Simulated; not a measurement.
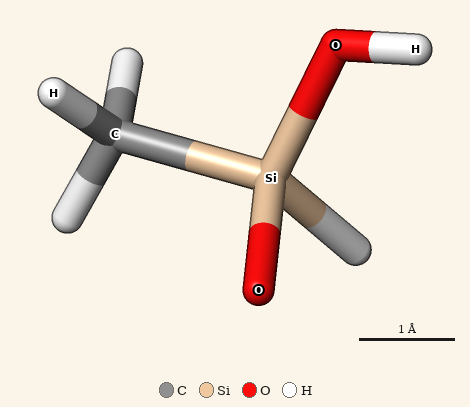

**Figure 1.** The input geometry (stick view, seen at a tilt).

**Single-point calculation of CH₅O₂Si**

System: CH₅O₂Si, multiplicity 2.
Method: UHF/aug-pcseg-2.

The geometry comes from this level: PBE0-D4/def2-TZVP.

### The input
```yaml
crystal:
  periodic: [false, false, false]
  atoms:
    - {symbol: C, position_ang: [0.244356, 1.230468, -0.090278]}
    - {symbol: Si, position_ang: [-0.272069, -0.516141, 0.245179]}
    - {symbol: O, position_ang: [0.027694, -0.967482, 1.805052]}
    - {symbol: O, position_ang: [0.447190, -1.433417, -0.906313]}
    - {symbol: H, position_ang: [-0.251138, 1.915089, 0.599469]}
    - {symbol: H, position_ang: [-0.014581, 1.504557, -1.115110]}
    - {symbol: H, position_ang: [1.325009, 1.334108, 0.027468]}
    - {symbol: H, position_ang: [-1.754218, -0.729272, 0.277110]}
    - {symbol: H, position_ang: [0.336356, -2.384209, -0.859574]}
basis:
  gaussian: {orbitals: aug-pcseg-2, fitting: {mean_field: def2-universal-jkfit}, final_grid: {core_spheres: 5, valence_spheres: 4, degree: 11}}
magnetization: {spin_polarized: true, initial_magnetization: 1}
hamiltonian: {xc: {name: HF}}
correlation: {active_space: {window: {electrons: 40, orbitals: 30}}}
output: {forces: true}
```

Run on 4 threads of AMD EPYC, 23 GiB of memory available, shared host.

Launch command:
```bash
dft run in.yaml --threads 4 --pin off --events-out ev --progress --plain --max-ram 10444MiB
```

### Output
```
Error: invalid value for `correlation.active_space`: it starts from restricted Hartree–Fock orbitals; set hamiltonian.xc: hf without magnetization.spin_polarized
```

### What the run reported

```csv
quantity,value
outcome,refused by the program
```

### What went wrong

This input holds a deliberate fault: the active space doesn't fit the electrons and spin. The program refused the input: “invalid value for `correlation.active_space`: it starts from restricted Hartree–Fock orbitals; set hamiltonian.xc: hf without magnetization.spin_polarized”

Timing: the run behind this (9 atoms in its input) lasted 0.05 s of wall time on 4 threads of AMD EPYC 7B13. The machine was shared with other jobs. The program was a development build.
